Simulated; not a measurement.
# Filling a jellium sphere with rs = 3.53 bohr, 7 to 14 electrons, part 2 of 2

a radial solver, non-relativistic spin-polarised Kohn-Sham, LDA (Slater exchange, Perdew-Wang correlation), spherically averaged shells. The steps go on from the part before.

### Step 7. N = 12

Next run: add 1d up. Settings of this run:

```ini
kind = jellium
xc = PW
rs = 3.53  # bohr
electrons = 12
background = 12  # e
configuration = 1s2 1p6 1d(up 4, down 0)
```

Main fields of the result record, rounded:

```text
status: converged
energy_total [hartree]: -0.74091655
energy_kinetic [hartree]: 0.9747462
energy_external [hartree]: -20.83246
energy_hartree [hartree]: 10.17991
energy_xc [hartree]: -1.753963
energy_background [hartree]: 10.69084
orbitals [level, occupation, hartree, mean radius in bohr]:
  - ["1s up", 1, -0.213227, 5.2014]
  - ["1p up", 3, -0.165357, 6.26477]
  - ["1d up", 4, -0.10712, 7.17302]
  - ["1s down", 1, -0.199466, 4.99728]
  - ["1p down", 3, -0.147746, 6.22315]
r2_mean [bohr^2]: 44.5958
mag [bohr magneton]: 4
err: 3e-10
spill_out [electrons]: 2.241385
```

It took 0.09 s on 1 thread of Intel Xeon Platinum 8488C, shared host; peak memory 0.23 GiB.

Next run: add 1d down. Changed: configuration = 1s2 1p6 1d(up 3, down 1).

Result:

```text
status: converged
energy_total [hartree]: -0.727342521
energy_kinetic [hartree]: 0.9707519
energy_external [hartree]: -20.81908
energy_hartree [hartree]: 10.16752
energy_xc [hartree]: -1.737378
energy_background [hartree]: 10.69084
orbitals [level, occupation, hartree, mean radius in bohr]:
  - ["1s up", 1, -0.21129, 5.15224]
  - ["1p up", 3, -0.162516, 6.25131]
  - ["1d up", 3, -0.104055, 7.18685]
  - ["1s down", 1, -0.204441, 5.05348]
  - ["1p down", 3, -0.153808, 6.23288]
  - ["1d down", 1, -0.0950787, 7.23545]
r2_mean [bohr^2]: 44.7457
mag [bohr magneton]: 2
err: 3.7e-10
spill_out [electrons]: 2.261786
```

Next run: add 2s up. Changed: configuration = 1s2 1p6 1d(up 3, down 0) 2s(up 1, down 0).

Result:

```text
status: converged
energy_total [hartree]: -0.719217804
energy_kinetic [hartree]: 0.9615468
energy_external [hartree]: -20.7683
energy_hartree [hartree]: 10.1257
energy_xc [hartree]: -1.729011
energy_background [hartree]: 10.69084
orbitals [level, occupation, hartree, mean radius in bohr]:
  - ["1s up", 1, -0.216488, 5.23401]
  - ["1p up", 3, -0.169217, 6.29251]
  - ["1d up", 3, -0.111482, 7.19018]
  - ["2s up", 1, -0.0892502, 6.67763]
  - ["1s down", 1, -0.199116, 5.2848]
  - ["1p down", 3, -0.15273, 6.30619]
r2_mean [bohr^2]: 45.40329
mag [bohr magneton]: 4
err: 7.3e-11
spill_out [electrons]: 2.428628
```

Next run: move 1d up to 1d down: the same state as a run above.

The cation, at the same background. Changed: electrons = 11, configuration = 1s2 1p6 1d(up 3, down 0).

Result:

```text
status: converged
energy_total [hartree]: -0.58172095
energy_kinetic [hartree]: 0.9197531
energy_external [hartree]: -19.46267
energy_hartree [hartree]: 8.888885
energy_xc [hartree]: -1.618532
energy_background [hartree]: 10.69084
orbitals [level, occupation, hartree, mean radius in bohr]:
  - ["1s up", 1, -0.323379, 5.10431]
  - ["1p up", 3, -0.273671, 6.1039]
  - ["1d up", 3, -0.212266, 6.91982]
  - ["1s down", 1, -0.311934, 4.95084]
  - ["1p down", 3, -0.259155, 6.06768]
r2_mean [bohr^2]: 41.13008
mag [bohr magneton]: 3
err: 3e-11
spill_out [electrons]: 1.619993
```

The anion, at the same background. Changed: electrons = 13, configuration = 1s2 1p6 1d(up 5, down 0).

Result:

```text
status: converged
energy_total [hartree]: -0.798292198
energy_kinetic [hartree]: 1.011351
energy_external [hartree]: -22.10125
energy_hartree [hartree]: 11.4782
energy_xc [hartree]: -1.877437
energy_background [hartree]: 10.69084
orbitals [level, occupation, hartree, mean radius in bohr]:
  - ["1s up", 1, -0.110839, 5.27599]
  - ["1p up", 3, -0.064329, 6.42169]
  - ["1d up", 5, -0.00904778, 7.49229]
  - ["1s down", 1, -0.0954797, 5.02224]
  - ["1p down", 3, -0.0444155, 6.38044]
r2_mean [bohr^2]: 48.75003
mag [bohr magneton]: 5
err: 7e-10
spill_out [electrons]: 3.004953
```

| candidate | configuration | above the lowest (eV) |
| --- | --- | --- |
| add 1d up | 1s2 1p6 1d(up 4, down 0) | lowest |
| add 1d down | 1s2 1p6 1d(up 3, down 1) | 0.369 |
| add 2s up | 1s2 1p6 1d(up 3, down 0) 2s(up 1, down 0) | 0.590 |
| move 1d up to 1d down | 1s2 1p6 1d(up 3, down 1) | 0.369 |

Lowest: 1s2 1p6 1d(up 4, down 0).

From the same record, its empty bound levels (hartree) and its density (bohr, e/bohr³):

```text
empty: [["2s up", -0.085309], ["1f up", -0.043787], ["2p up", -0.03176], ["1d down", -0.088892], ["2s down", -0.075803], ["1f down", -0.027635], ["2p down", -0.024088]]
r: [0.2671, 0.9383, 1.61, 2.281, 2.952, 3.623, 4.294, 4.966, 5.637, 6.308, 6.979, 7.651, 8.322, 8.993, 9.664, 10.34, 11.01, 11.68, 12.35, 13.02]
n: [0.003117, 0.003363, 0.00385, 0.004508, 0.00523, 0.005875, 0.006283, 0.006299, 0.005832, 0.004916, 0.003727, 0.002528, 0.001548, 0.0008782, 0.0004727, 0.000244, 0.0001234, 6.124e-05, 3.002e-05, 1.458e-05]
```

### Step 8. N = 13

Next run: add 1d up. Settings of this run:

```ini
kind = jellium
xc = PW
rs = 3.53  # bohr
electrons = 13
background = 13  # e
configuration = 1s2 1p6 1d(up 5, down 0)
```

Main fields of the result record, rounded:

```text
status: converged
energy_total [hartree]: -0.817009948
energy_kinetic [hartree]: 1.060909
energy_external [hartree]: -23.84921
energy_hartree [hartree]: 11.67246
energy_xc [hartree]: -1.917728
energy_background [hartree]: 12.21656
orbitals [level, occupation, hartree, mean radius in bohr]:
  - ["1s up", 1, -0.215972, 5.30387]
  - ["1p up", 3, -0.169938, 6.36842]
  - ["1d up", 5, -0.113552, 7.2514]
  - ["1s down", 1, -0.199606, 5.05191]
  - ["1p down", 3, -0.149047, 6.32147]
r2_mean [bohr^2]: 46.58891
mag [bohr magneton]: 5
err: 1e-09
spill_out [electrons]: 2.339905
```

It took 0.11 s on 1 thread of Intel Xeon Platinum 8488C, shared host; peak memory 0.23 GiB.

Next run: add 1d down. Changed: configuration = 1s2 1p6 1d(up 4, down 1).

Result:

```text
status: converged
energy_total [hartree]: -0.799876562
energy_kinetic [hartree]: 1.056228
energy_external [hartree]: -23.83305
energy_hartree [hartree]: 11.65744
energy_xc [hartree]: -1.897051
energy_background [hartree]: 12.21656
orbitals [level, occupation, hartree, mean radius in bohr]:
  - ["1s up", 1, -0.214412, 5.25569]
  - ["1p up", 3, -0.167539, 6.35493]
  - ["1d up", 4, -0.110932, 7.2619]
  - ["1s down", 1, -0.204634, 5.10943]
  - ["1p down", 3, -0.155141, 6.33002]
  - ["1d down", 1, -0.0981824, 7.33016]
r2_mean [bohr^2]: 46.74974
mag [bohr magneton]: 3
err: 6.7e-10
spill_out [electrons]: 2.364261
```

Next run: add 2s up. Changed: configuration = 1s2 1p6 1d(up 4, down 0) 2s(up 1, down 0).

Result:

```text
status: converged
energy_total [hartree]: -0.794730913
energy_kinetic [hartree]: 1.050089
energy_external [hartree]: -23.78946
energy_hartree [hartree]: 11.62056
energy_xc [hartree]: -1.892481
energy_background [hartree]: 12.21656
orbitals [level, occupation, hartree, mean radius in bohr]:
  - ["1s up", 1, -0.21873, 5.34248]
  - ["1p up", 3, -0.173365, 6.39793]
  - ["1d up", 4, -0.117488, 7.26691]
  - ["2s up", 1, -0.0945373, 6.60829]
  - ["1s down", 1, -0.19834, 5.3683]
  - ["1p down", 3, -0.153387, 6.41365]
r2_mean [bohr^2]: 47.25271
mag [bohr magneton]: 5
err: 2.2e-10
spill_out [electrons]: 2.516422
```

The cation, at the same background. Changed: electrons = 12, configuration = 1s2 1p6 1d(up 4, down 0).

Result:

```text
status: converged
energy_total [hartree]: -0.651995887
energy_kinetic [hartree]: 1.01011
energy_external [hartree]: -22.39574
energy_hartree [hartree]: 10.29657
energy_xc [hartree]: -1.779499
energy_background [hartree]: 12.21656
orbitals [level, occupation, hartree, mean radius in bohr]:
  - ["1s up", 1, -0.324208, 5.21389]
  - ["1p up", 3, -0.276575, 6.21816]
  - ["1d up", 4, -0.217392, 7.01983]
  - ["1s down", 1, -0.309814, 5.01254]
  - ["1p down", 3, -0.258363, 6.17436]
r2_mean [bohr^2]: 43.31626
mag [bohr magneton]: 4
err: 9.1e-11
spill_out [electrons]: 1.728253
```

The anion, at the same background (1s2 1p6 1d(up 5, down 1)): an occupied level came out unbound, so its energy isn't used.

| candidate | configuration | above the lowest (eV) |
| --- | --- | --- |
| add 1d up | 1s2 1p6 1d(up 5, down 0) | lowest |
| add 1d down | 1s2 1p6 1d(up 4, down 1) | 0.466 |
| add 2s up | 1s2 1p6 1d(up 4, down 0) 2s(up 1, down 0) | 0.606 |

Lowest: 1s2 1p6 1d(up 5, down 0).

### Step 9. Electron number 14

Next run: add 1d down. Settings of this run:

```ini
kind = jellium
xc = PW
rs = 3.53  # bohr
electrons = 14
background = 14  # e
configuration = 1s2 1p6 1d(up 5, down 1)
```

Main fields of the result record, rounded:

```text
status: converged
energy_total [hartree]: -0.87931121
energy_kinetic [hartree]: 1.137721
energy_external [hartree]: -27.01359
energy_hartree [hartree]: 13.23348
energy_xc [hartree]: -2.059525
energy_background [hartree]: 13.82261
orbitals [level, occupation, hartree, mean radius in bohr]:
  - ["1s up", 1, -0.216778, 5.35437]
  - ["1p up", 3, -0.171621, 6.45791]
  - ["1d up", 5, -0.116781, 7.34374]
  - ["1s down", 1, -0.204376, 5.16016]
  - ["1p down", 3, -0.155899, 6.42711]
  - ["1d down", 1, -0.100638, 7.42963]
r2_mean [bohr^2]: 48.67655
mag [bohr magneton]: 4
err: 9.9e-11
spill_out [electrons]: 2.456498
```

Run time: 0.1 s. Hardware: 1 thread of Intel Xeon Platinum 8488C, shared host; peak memory 0.23 GiB.

Next run: add 2s up. Changed: configuration = 1s2 1p6 1d(up 5, down 0) 2s(up 1, down 0).

Result:

```text
status: converged
energy_total [hartree]: -0.877126581
energy_kinetic [hartree]: 1.134141
energy_external [hartree]: -26.97633
energy_hartree [hartree]: 13.20075
energy_xc [hartree]: -2.058298
energy_background [hartree]: 13.82261
orbitals [level, occupation, hartree, mean radius in bohr]:
  - ["1s up", 1, -0.220393, 5.4455]
  - ["1p up", 3, -0.176736, 6.50238]
  - ["1d up", 5, -0.122623, 7.35015]
  - ["2s up", 1, -0.0993302, 6.5622]
  - ["1s down", 1, -0.197312, 5.44638]
  - ["1p down", 3, -0.15364, 6.52015]
r2_mean [bohr^2]: 49.06502
mag [bohr magneton]: 6
err: 5.8e-10
spill_out [electrons]: 2.594681
```

Next run: add 2s down. Changed: configuration = 1s2 1p6 1d(up 5, down 0) 2s(up 0, down 1).

Result:

```text
status: converged
energy_total [hartree]: -0.866648167
energy_kinetic [hartree]: 1.134599
energy_external [hartree]: -26.96653
energy_hartree [hartree]: 13.19088
energy_xc [hartree]: -2.048201
energy_background [hartree]: 13.82261
orbitals [level, occupation, hartree, mean radius in bohr]:
  - ["1s up", 1, -0.215862, 5.62837]
  - ["1p up", 3, -0.175063, 6.53358]
  - ["1d up", 5, -0.121452, 7.34044]
  - ["1s down", 1, -0.205125, 5.21026]
  - ["1p down", 3, -0.157566, 6.47276]
  - ["2s down", 1, -0.0898651, 6.79447]
r2_mean [bohr^2]: 49.16662
mag [bohr magneton]: 4
err: 4.1e-10
spill_out [electrons]: 2.596516
```

Next run: move 1d down to 2s up: the same state as a run above.

Next run: move 1d down to 2s down: the same state as a run above.

Next run: move 1d up to 1d down. Changed: configuration = 1s2 1p6 1d(up 4, down 2).

Result:

```text
status: converged
energy_total [hartree]: -0.867268402
energy_kinetic [hartree]: 1.134659
energy_external [hartree]: -27.00285
energy_hartree [hartree]: 13.22347
energy_xc [hartree]: -2.045155
energy_background [hartree]: 13.82261
orbitals [level, occupation, hartree, mean radius in bohr]:
  - ["1s up", 1, -0.21476, 5.30776]
  - ["1p up", 3, -0.168823, 6.44728]
  - ["1d up", 4, -0.11382, 7.35693]
  - ["1s down", 1, -0.20858, 5.21312]
  - ["1p down", 3, -0.161027, 6.43344]
  - ["1d down", 2, -0.105837, 7.40017]
r2_mean [bohr^2]: 48.77174
mag [bohr magneton]: 2
err: 7.8e-11
spill_out [electrons]: 2.472626
```

The cation, at the same background. Changed: electrons = 13, configuration = 1s2 1p6 1d(up 5, down 0).

Result:

```text
status: converged
energy_total [hartree]: -0.729777103
energy_kinetic [hartree]: 1.095873
energy_external [hartree]: -25.49746
energy_hartree [hartree]: 11.7925
energy_xc [hartree]: -1.943295
energy_background [hartree]: 13.82261
orbitals [level, occupation, hartree, mean radius in bohr]:
  - ["1s up", 1, -0.324421, 5.31811]
  - ["1p up", 3, -0.278645, 6.33003]
  - ["1d up", 5, -0.221528, 7.12139]
  - ["1s down", 1, -0.30743, 5.06846]
  - ["1p down", 3, -0.257156, 6.27939]
r2_mean [bohr^2]: 45.39778
mag [bohr magneton]: 5
err: 6.3e-10
spill_out [electrons]: 1.825809
```

The anion, at the same background. Changed: electrons = 15, configuration = 1s2 1p6 1d(up 5, down 2).

Result:

```text
status: converged
energy_total [hartree]: -0.932921793
energy_kinetic [hartree]: 1.164511
energy_external [hartree]: -28.42995
energy_hartree [hartree]: 14.67776
energy_xc [hartree]: -2.167854
energy_background [hartree]: 13.82261
orbitals [level, occupation, hartree, mean radius in bohr]:
  - ["1s up", 1, -0.116222, 5.37158]
  - ["1p up", 3, -0.0713892, 6.58053]
  - ["1d up", 5, -0.0186805, 7.61349]
  - ["1s down", 1, -0.107711, 5.22952]
  - ["1p down", 3, -0.0605533, 6.56612]
  - ["1d down", 2, -0.00774508, 7.71684]
r2_mean [bohr^2]: 52.54532
mag [bohr magneton]: 3
err: 1.1e-09
spill_out [electrons]: 3.217819
```

| candidate | configuration | above the lowest (eV) |
| --- | --- | --- |
| add 1d down | 1s2 1p6 1d(up 5, down 1) | lowest |
| add 2s up | 1s2 1p6 1d(up 5, down 0) 2s(up 1, down 0) | 0.0594 |
| add 2s down | 1s2 1p6 1d(up 5, down 0) 2s(up 0, down 1) | 0.345 |
| move 1d down to 2s up | 1s2 1p6 1d(up 5, down 0) 2s(up 1, down 0) | 0.0594 |
| move 1d down to 2s down | 1s2 1p6 1d(up 5, down 0) 2s(up 0, down 1) | 0.345 |
| move 1d up to 1d down | 1s2 1p6 1d(up 4, down 2) | 0.328 |

The series goes on from 1s2 1p6 1d(up 5, down 1).

### Step 10. The series side by side

| N | configuration | unpaired | E/N (eV) | ionisation (eV) | affinity (eV) | second difference (eV) | spill-out (e) |
| --- | --- | --- | --- | --- | --- | --- | --- |
| 7 | 1s2 1p(up 3, down 2) | 1 | -1.675 | 4.94 | 1.74 | -0.322 | 1.54 |
| 8 | 1s2 1p6 | 0 | -1.782 | 5.17 | - | 1.490 | 1.64 |
| 9 | 1s2 1p6 1d(up 1, down 0) | 1 | -1.701 | 3.60 | - | -0.312 | 1.84 |
| 10 | 1s2 1p6 1d(up 2, down 0) | 2 | -1.666 | 3.90 | - | -0.272 | 2.00 |
| 11 | 1s2 1p6 1d(up 3, down 0) | 3 | -1.663 | 4.14 | 1.35 | -0.236 | 2.13 |
| 12 | 1s2 1p6 1d(up 4, down 0) | 4 | -1.680 | 4.33 | 1.56 | -0.204 | 2.24 |
| 13 | 1s2 1p6 1d(up 5, down 0) | 5 | -1.710 | 4.49 | - | 0.375 | 2.34 |
| 14 | 1s2 1p6 1d(up 5, down 1) | 4 | -1.709 | 4.07 | 1.46 | - | 2.46 |

The second difference is E(N+1) + E(N-1) - 2E(N) of neutral clusters.

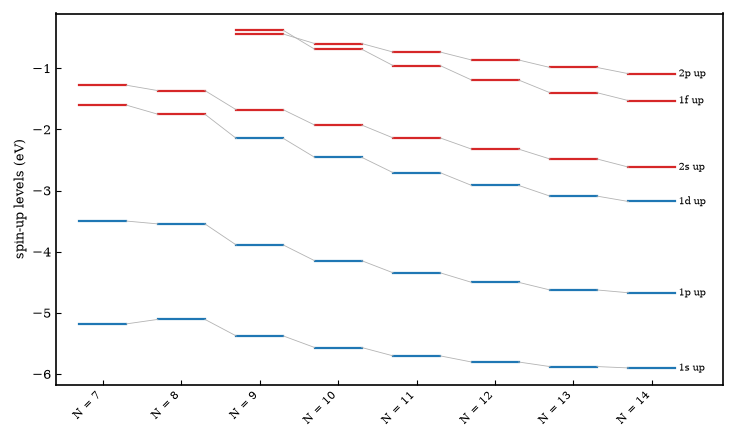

Spin-up levels of the kept configurations; wholly or partly filled blue, empty red.

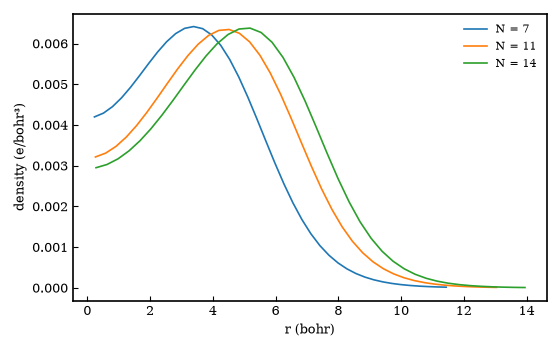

Electron densities along the radius.

### Step 11. What came out

This closing draws on all 2 parts.

| quantity | value |
| --- | --- |
| closed shells at N | 8 |
| largest second difference | 1.49 eV at N = 8 (of N = 7 to 13) |
| most unpaired electrons | 5 at N = 13 |
| ionisation energies | 3.60 to 5.17 eV |
| polarisability at N = 8 | 530.5 bohr³ |
| configuration at N = 14 | 1s2 1p6 1d(up 5, down 1) |

In words: All occupied shells are full at N = 8, and the second difference peaks there. Among the lowest states kept at each count, up to 5 electrons are unpaired (N = 13), since exchange favours parallel spins. The polarisability at N = 8 is 1.51 times the classical R³, since electrons spill past the background. The anion gave no bound, converged state at N = 8, 9, 10 and 13; semilocal functionals bind extra electrons too weakly, through self-interaction. The ions keep the filling of the neutral cluster, less or plus one electron, without a search of their own. Only a few candidates are tried at each count, so a lower state may have been missed.
